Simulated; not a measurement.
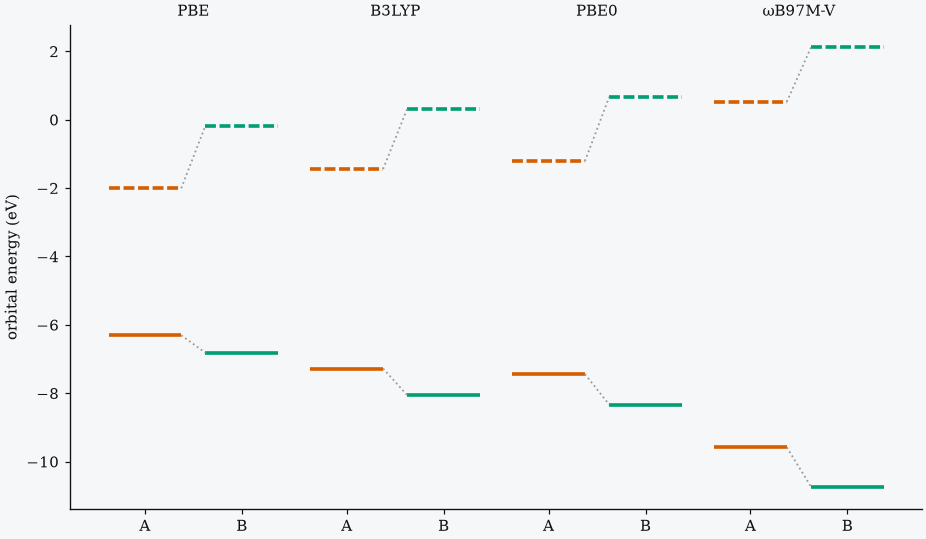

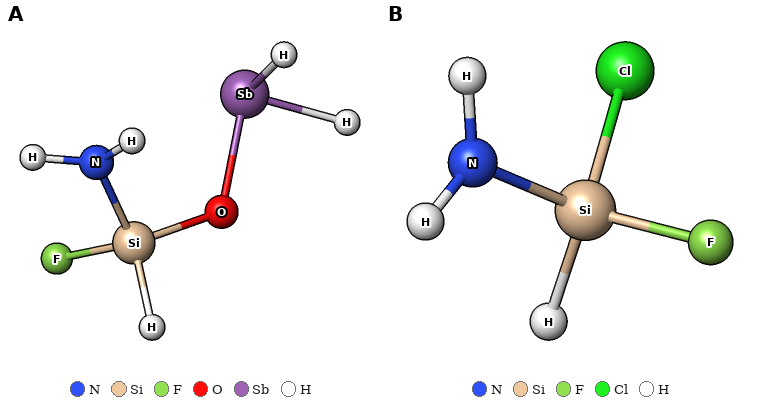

One change: A, SiSbNH₅OF (SMILES N[Si@@H](F)[O][SbH2]), becomes B, SiNH₃ClF (SMILES N[Si@H](F)Cl). SbH₂O (bound through O) on Si is replaced by Cl. HOMO (solid) and LUMO (dashed) computed in def2-TZVPP at PBE0-D4/def2-TZVP geometries, both minima by their frequencies, gas phase. Empty levels above zero depend strongly on the basis.

**What does the change do to HOMO and LUMO?**

PBE: the HOMO falls by 0.51 eV, the LUMO rises by 1.83 eV, and the separation goes from 4.30 to 6.65 eV. B3LYP: the HOMO falls by 0.78 eV, the LUMO rises by 1.77 eV, and the separation goes from 5.83 to 8.39 eV. PBE0: the HOMO falls by 0.89 eV, the LUMO rises by 1.88 eV, and the separation goes from 6.23 to 9.00 eV. ωB97M-V: the HOMO falls by 1.15 eV, the LUMO rises by 1.60 eV, and the separation goes from 10.10 to 12.85 eV.

**Do the functionals agree on the effect?**

They agree on the direction for both levels; the HOMO shift lies between −1.15 and −0.51 eV and the LUMO shift between 1.60 and 1.88 eV, while the separations themselves differ by up to 6.2 eV between functionals.

Known limits of this run: core potentials past krypton; spin-orbit coupling is left out, and with Sb it can shift these values; one conformer of each flexible molecule.
